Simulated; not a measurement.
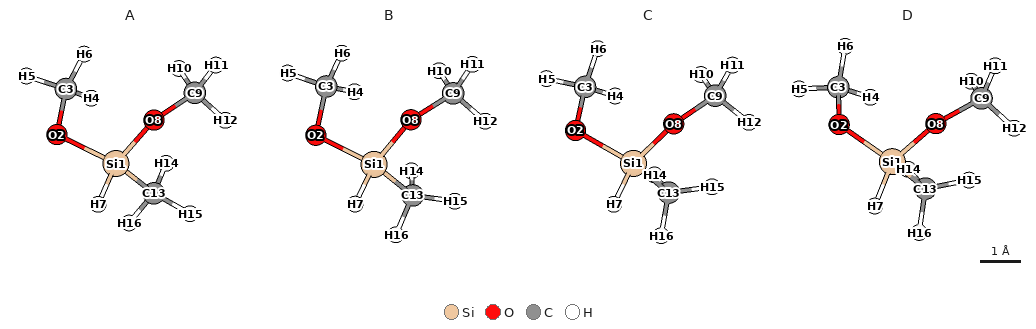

4 geometries from one relaxation of C$_{3}$H$_{10}$O$_{2}$Si, in shuffled order. The picture is a ball-and-stick view, seen at a tilt.

The run prepares the start of a later molecular dynamics calculation, from a guessed geometry.

These are results of RKS r2SCAN-D4/STO-3G, not measurements. Set-up: no spin polarisation; force threshold 0.02 eV/Å; at most 40 steps.

Order the frames from highest to lowest energy.

Answer. D, C, B, A. They are steps 0, 3, 6, 15, at +13.8 kcal/mol, +1.63 kcal/mol, +0.49 kcal/mol relative to the last. The largest moves after the best rigid fit, 0.92 Å, are those of H14 and H15. By element the largest moves are H 0.92 Å, C 0.33 Å, O 0.29 Å, Si 0.05 Å. Near-neighbour distances that change, for instance: Si1–O2 1.680 → 1.718 Å, O2–C3 1.420 → 1.458 Å, C13–H14 1.110 → 1.095 Å, C13–H15 1.110 → 1.096 Å. Among the angles between lasting bonds that change: Si1–O2–C3 125.0° → 112.0°, Si1–O8–C9 125.0° → 113.0°, O2–Si1–H7 109.5° → 102.7°. Among other motions, groups turn about Si1–C13 by about 50°, O2–C3 by about 30°. After 13 accepted moves (15 points after the start) the energy has fallen by 13.8 kcal/mol. Largest force component: 2.4 eV/Å at the start, 0.0069 eV/Å at the end. The line search rejected the trial steps at points 7, 11 of the run, counted from 0.

Limits of the set-up: STO-3G is a minimal basis, so the numbers are rough.

Run time: the r2SCAN-D4/STO-3G relaxation behind this (16 atoms in its input) took 1.8 min on one thread of Arm Neoverse V1, with a peak memory of 0.16 GiB. The command was `dft run input.yaml --threads 1 --pin off --max-ram 2048MiB --backend cpu --events-out ev --progress --plain --runs-dir out`. The host was shared, and the program was a development build.
